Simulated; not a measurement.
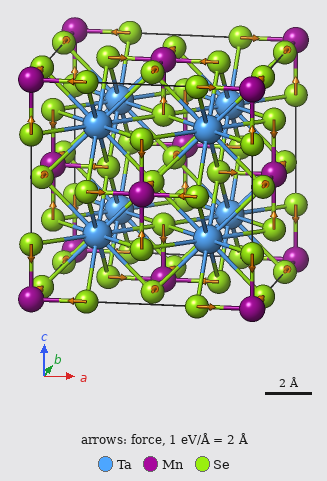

Starting geometry of a crystal of Ta₂MnSe₆ (a generated structure, set up in Fm-3m) (coarse preliminary run) with the computed forces as orange arrows. A ball-and-stick model of the conventional cell (4 times the calculation's cell), seen slightly off an axis. Lengths and directions refer to the drawn axes.

Computed with DFT PBE, scalar-relativistic, plane waves, PAW.

Input
```yaml
crystal:
  lattice:
    - [0.0, 4.98194394, 4.98194394]
    - [4.98194394, 0.0, 4.98194394]
    - [4.98194394, 4.98194394, 0.0]
  atoms:
    - { symbol: Ta, position: [0.25, 0.25, 0.25] }
    - { symbol: Ta, position: [0.75, 0.75, 0.75] }
    - { symbol: Mn, position: [0.0, 0.0, 0.0], spin: 4.0 }
    - { symbol: Se, position: [0.75, 0.25, 0.25] }
    - { symbol: Se, position: [0.25, 0.75, 0.75] }
    - { symbol: Se, position: [0.25, 0.75, 0.25] }
    - { symbol: Se, position: [0.75, 0.25, 0.75] }
    - { symbol: Se, position: [0.25, 0.25, 0.75] }
    - { symbol: Se, position: [0.75, 0.75, 0.25] }
basis:
  ecutwfc: 420
kpoints:
  mp_grid: { grid: [4, 4, 4] }
hamiltonian:
  xc: pbe
scf:
  occupations: { method: gaussian, width: 0.1 }
  lower_state_search: "off"
output:
  forces: true
  stress: true
  eigenvalues: true
  populations: true
magnetization:
  spin_polarized: true
relax:
  adjacent_minimum: "off"
  f_tol: 0.04
  max_steps: 70
  cell: { stress_tol: 0.4 }
```

Command:
```bash
dft run input.yaml --threads 1 --pin off --max-ram 2560MiB --backend cpu --events-out ev --progress --plain --runs-dir out
```

Question: Is this structure relaxed? If not, where do the atoms go?

Answer: It isn't relaxed: the largest force vector, on Se atoms, is 0.44 eV/Å. Measured relative to the changing cell, the final displacements run against the starting forces (cosine between the two patterns −1.00). The largest moves relative to the cell, 0.078 Å, are those of Se4, Se5, Se6, Se7, Se8 and Se9. Se8 goes along +c. Ta and Mn stay in place. The drawn cell changes as follows: a = b = c 9.964 → 8.996 Å (−9.7 %); the volume changes by −26.4 %. Near-neighbour distances that change, for instance: Se4–Se6 3.523 → 3.070 Å, Ta1–Se4 3.523 → 3.181 Å, Mn3–Se4 2.491 → 2.327 Å. Bond angles that change, for instance: Ta1–Se7–Ta1 180.0° → 177.2°. The space group stays Fm-3m (No. 225). After 3 accepted moves (5 points after the start) the energy has fallen by 3.075 eV per cell of the calculation. Largest force component: 0.44 eV/Å at the start, 0.00023 eV/Å at the end. Pressure: −11.82 GPa at the start and −0.02 GPa at the end. The line search rejected the trial step at point 3 of the run, counted from 0. At 1 point the geometry stayed and the basis and grid were re-selected for the new cell (energy shift of 5.3 meV per cell of the calculation at most each time). Cost: 4.2 min on 1 thread of Intel(R) Xeon(R) Processor @ 2.70GHz, with other jobs on the host, peak memory 0.8 GiB.
